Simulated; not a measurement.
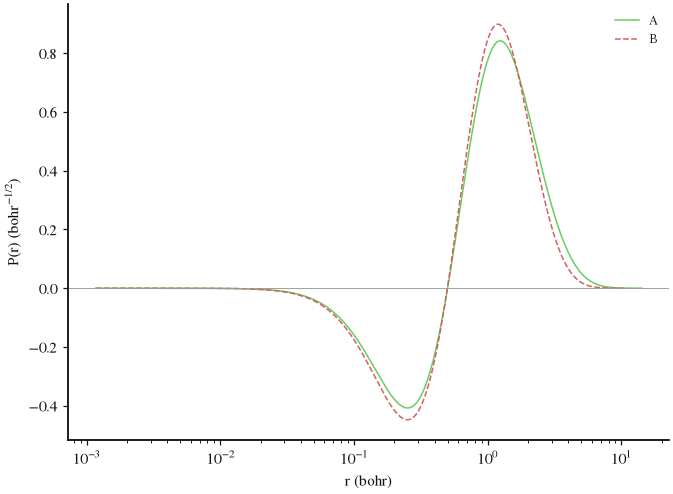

Two charge states of technetium were computed: Tc in [Kr] 4d4 5s2 5p1 (open shells shared over both j by 2j + 1); Tc⁺ in [Kr] 4d2 5s2 5p2 (open shells shared over both j by 2j + 1). Method: Dirac Kohn-Sham, PBE, spin-unpolarised, spherical densities, finite nucleus; computed with the in-house radial solver.

The plot shows P(r) = r R(r) of the 4d3/2 orbital in both runs (large components where relativistic).

Which curve belongs to which run?

Answer. A is Tc in [Kr] 4d4 5s2 5p1 (open shells shared over both j by 2j + 1) (⟨r⟩ = 1.61 bohr, eigenvalue −10.7 eV); B is Tc⁺ in [Kr] 4d2 5s2 5p2 (open shells shared over both j by 2j + 1) (⟨r⟩ = 1.45 bohr, eigenvalue −25.5 eV). Fewer electrons screen less, so the orbital shrinks.

Time and hardware: of two timed runs behind this, the shorter took 0.16 s of wall time and the longer 0.17 s, on one thread (processor not recorded).
